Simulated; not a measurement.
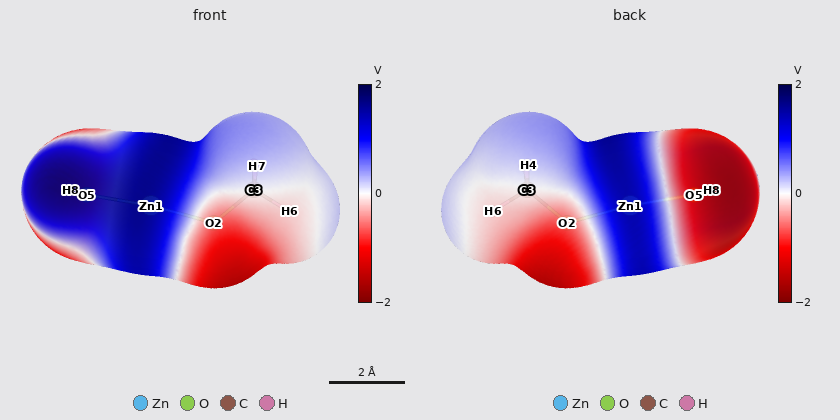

Figure. CH4O2Zn. The molecular electrostatic potential painted on the density surface at 0.001 e/bohr³, seen from the front and from behind; the colour scale runs from red (negative) to blue (positive).

Computed with an electronic-structure code, RKS r2SCAN/def2-SVP.

Input

```
crystal:
  periodic: [false, false, false]
  atoms:
    - { symbol: Zn, position_ang: [0.645427, -0.782478, 0.757068] }
    - { symbol: O, position_ang: [0.166241, -0.423526, -0.977555] }
    - { symbol: C, position_ang: [-0.721265, 0.646887, -1.170011] }
    - { symbol: H, position_ang: [-1.4583, 0.747205, -0.372709] }
    - { symbol: O, position_ang: [0.983404, -1.273728, 2.415485] }
    - { symbol: H, position_ang: [-1.280731, 0.494465, -2.113408] }
    - { symbol: H, position_ang: [-0.203541, 1.626675, -1.262375] }
    - { symbol: H, position_ang: [1.868765, -1.035399, 2.723504] }
basis:
  gaussian: { orbitals: def2-SVP }
hamiltonian:
  xc: r2scan
relax:
  f_tol: 0.03
  max_steps: 50
output:
  orbitals: {}
```

Run with:

```sh
dft run input.yaml --threads 2 --pin off --max-ram 3072MiB --backend cpu --events-out ev --progress --plain --runs-dir out
```

The fields are those of the run's last geometry, not of the input's.

Where is the surface potential most negative and most positive?

Answer. The most negative region (about −1.7 V, or −39 kcal/mol for a unit charge) lies over O5, the most positive (about +1.7 V, or +39 kcal/mol for a unit charge) over Zn1 and H8. O5 is a likely acceptor of a hydrogen bond.

Cost: the r2SCAN/def2-SVP relaxation behind this (8 atoms in its input) took 11 s of wall time on 2 threads of Intel Xeon 6975P-C (Granite Rapids), with a peak memory of 0.17 GiB. The host was shared, so the time is rough. The program was a development build.
